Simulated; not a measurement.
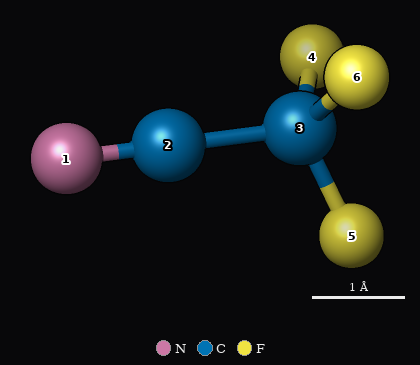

The structure (ball-and-stick view, seen at a tilt; atoms are numbered from 1 in the order of the input).

C$_{2}$F$_{3}$N (charge +1): single-point calculation

System: C$_{2}$F$_{3}$N, charge +1, multiplicity 2.
Method: HF/STO-3G, UHF.

The geometry is that of the parent species in another charge or spin state. The geometry comes from this level: PBE0-D4/def2-TZVP.

The input
```yaml
crystal:
  periodic: [false, false, false]
  atoms:
    - {symbol: "N", position_ang: [1.022100, -1.705100, 0.893500]}
    - {symbol: C, position_ang: [0.486200, -0.810600, 0.417800]}
    - {symbol: C, position_ang: [-0.206400, 0.345600, -0.197200]}
    - {symbol: F, position_ang: [-1.316000, -0.055800, -0.802300]}
    - {symbol: F, position_ang: [0.581500, 0.927000, -1.091500]}
    - {symbol: F, position_ang: [-0.525200, 1.234800, 0.733600]}
basis:
  gaussian:
    orbitals: STO-3G
accuracy: high
magnetization:
  spin_polarized: true
  initial_magnetization: 1
hamiltonian:
  xc: hf
output:
  orbitals: {seedname: orbitals}
total_charge: 1
```

Run on 1 thread of Arm Neoverse N1, 24 GiB of memory available, shared host.

Launch command:
```bash
dft run molecule.yaml --threads 1 --pin off --max-ram 3480MiB --events-out events.jsonl --progress --plain --runs-dir runs
```

Output
```
Functional definition: HF
  name "HF"
  exchange = exact_x
  correlation = 0
611 factors; integrals over basis functions are off by at most 4.0e-8 eV
mean field evaluation 1: about -11480.6660 eV, gradient 3.3e1 eV
mean field evaluation 2: about -11480.8664 eV, gradient 3.3e1 eV
mean field evaluation 4: about -11488.3409 eV, gradient 3.3e0 eV
mean field evaluation 8: about -11488.4686 eV, gradient 1.4e-1 eV
mean field evaluation 16: about -11488.4703 eV, gradient 1.4e-2 eV
mean field evaluation 32: about -11487.5038 eV, gradient 9.8e-1 eV
mean field evaluation 64: about -11487.7370 eV, gradient 2.3e-1 eV
mean field evaluation 96: about -11486.4629 eV, gradient 1.9e1 eV
mean field evaluation 128: about -11488.4702 eV, gradient 2.3e-4 eV
mean field -11489.17443879 eV, -422.2193729836 hartree, gradient 1.1e-8 eV, S^2 1.128736; 3 other end points of the search recorded, 0 dependent functions left out
reference -11489.17443879 eV, -422.2193729836 hartree; 23, 22 occupied and 7, 8 virtual orbitals, 611 factors
Total energy: -11489.17443879 eV, -422.2193729836 hartree
```

Key numbers

- outcome: converged
- total energy: −422.219373 hartree
- basis functions: 30
- ⟨S²⟩: 1.129
- SCF solution under orbital rotations: stable
- HOMO (either spin): −19.90 eV
- LUMO (either spin): −8.78 eV
- wall time: 3.6 s
- peak memory: 0.087 GiB

⟨S²⟩ is 1.13 against 0.75 for a pure state: the solution is spin-contaminated.
